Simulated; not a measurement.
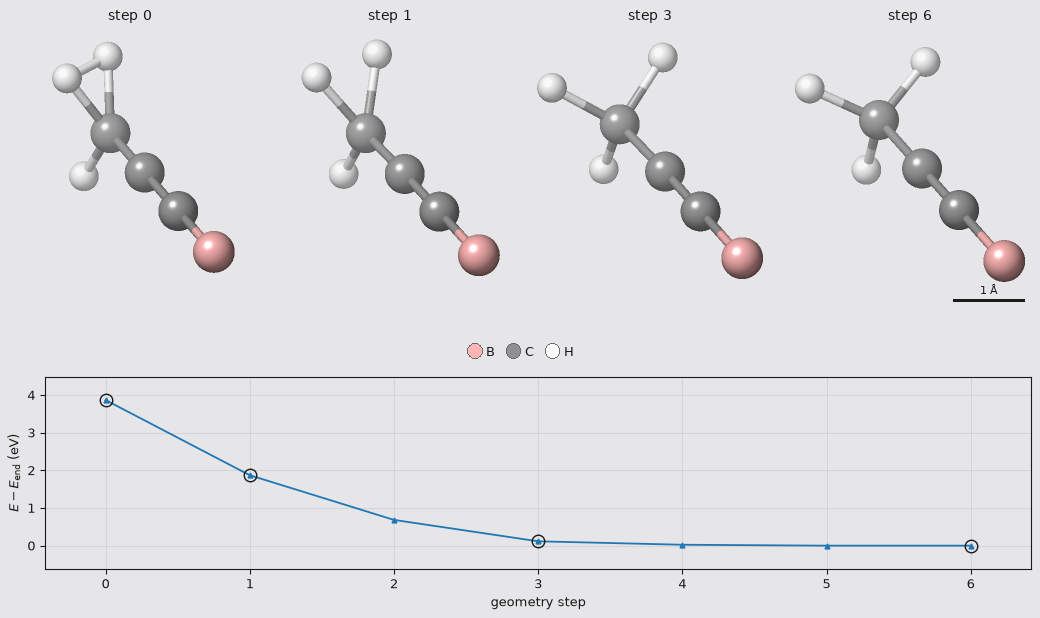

Frames of a relaxation of C3H3B, marked on the history of the run. The picture is a ball-and-stick view, seen from a free direction.



Computed with RKS PBE-D4/def2-SVP. (force threshold 0.03 eV/Å; at most 250 steps)

**Describe the path.**

An H atom moves most after the best rigid fit: 0.58 Å. Largest moves by element: H 0.58 Å, C 0.25 Å, B 0.21 Å. Near-neighbour distances that change, for instance: H–H 0.817 → 1.797 Å, B–C 1.355 → 1.522 Å, C–C 1.306 → 1.446 Å, C–H 1.060 → 1.110 Å. Bond angles that change, for instance: H–C–H 44.8° → 108.1°, H–C–H 119.2° → 108.1°, H–C–H 118.5° → 108.1°. The energy falls by 3.866 eV in 6 geometry steps. Largest force component: 8.8 eV/Å at the start, 0.0064 eV/Å at the end. From step 0 to 1: an H atom moves most (0.15 Å), energy −1.996 eV. From step 1 to 3: H atoms move most (0.39 Å), energy −1.754 eV. From step 3 to 6: B and H atoms move most (0.08 Å), energy −0.116 eV.

Cost: the run behind this (7 atoms in its input) needed 6 s (wall time) on 2 threads of Arm Neoverse V2. The command was `dft run in.yaml --threads 2 --pin off --events-out ev --progress --plain --max-ram 4352MiB`. The host was shared, and the program was a development build.
